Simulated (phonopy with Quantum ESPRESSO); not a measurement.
# Atomic motion in the optical modes of MgI₂

A single layer of MgI₂ with a hexagonal cell, 3.3 Å from its lowest to its highest nuclei. The arrows show how the atoms move in three of the vibrations at the zone centre; half a period later all arrows turn round. Modes computed with LDA in Quantum ESPRESSO and phonopy from the forces in 1 × 1 × 1 supercells with displaced atoms.

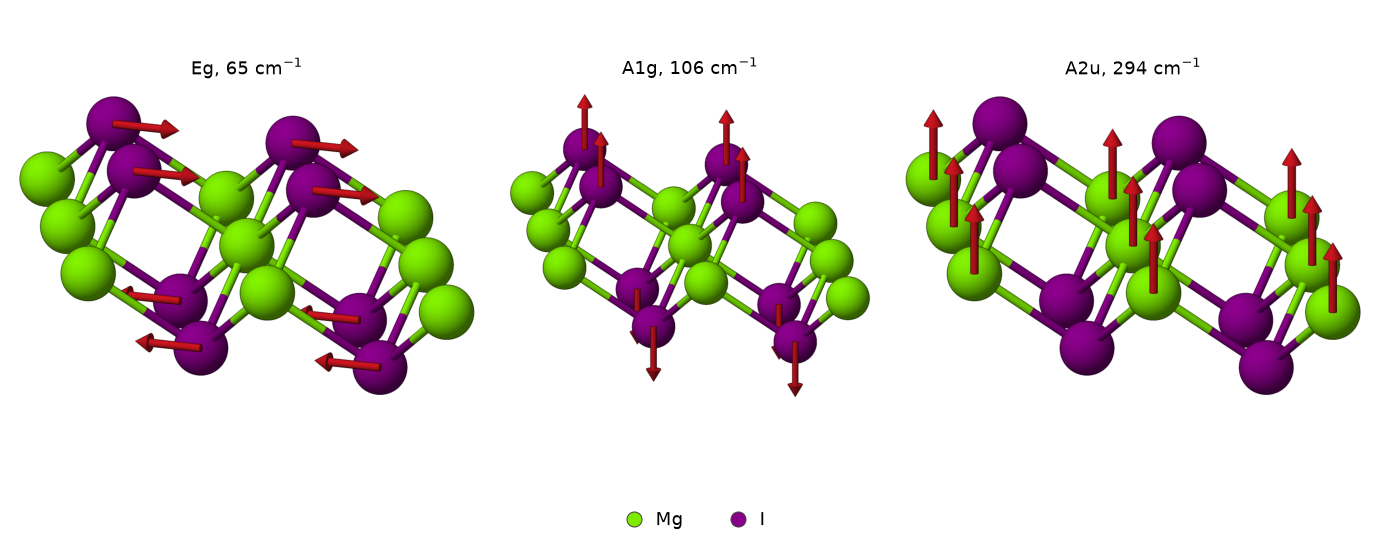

The Eg mode at 65 cm⁻¹ is twofold, so the motion can also point elsewhere; in it the Mg atom stays at rest and the I atoms move. The A1g mode at 106 cm⁻¹: the Mg atom stays at rest and the I atoms move. The A2u mode at 294 cm⁻¹: Mg has 91 % of the kinetic energy.

The run (Quantum ESPRESSO, forces on displaced supercells, LDA, MgI2, 3 atoms, k-mesh 6×6×1, supercell 1×1×1) took 2.3 min on 2 threads of Arm Neoverse V1, shared host.

[This study's Quantum ESPRESSO runs used version 7.5.]
